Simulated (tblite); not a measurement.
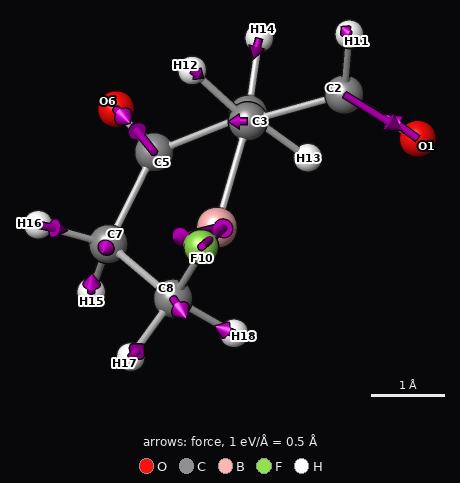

Starting geometry of C$_{6}$H$_{8}$BFO$_{2}$ with the computed forces as purple arrows. A ball-and-stick model, seen from a free direction.

Computed with tblite 0.8.0, GFN2-xTB geometry optimisation, gas phase. 

### Is this structure relaxed? If not, where do the atoms go?

It isn't relaxed: the largest force vector, on the F atom, is 3.25 eV/Å. The final displacements have little in common with the starting forces (cosine between the two patterns 0.20). An H atom moves most after the best rigid fit: 0.74 Å. By element the largest moves are H 0.74 Å, O 0.56 Å, F 0.18 Å, B 0.16 Å, C 0.09 Å. Among the contacts that change: B–F 1.444 → 1.316 Å, C–H 1.128 → 1.094 Å, C–C 1.561 → 1.534 Å, B–C 1.595 → 1.574 Å. Among the angles between lasting bonds that change: C–C–H 119.0° → 113.4°, C–C–C 121.5° → 116.9°, B–C–H 109.8° → 113.5°. Groups turn about C–C by about 40°. After 63 geometry steps the energy has fallen by 53.9 kJ/mol.

Time and hardware: the GFN2-xTB geometry optimisation behind this (18 atoms in its input) needed 0.38 s of wall time on one thread of Arm Neoverse V2, with a peak memory of 0.18 GiB. The host was shared with other jobs.
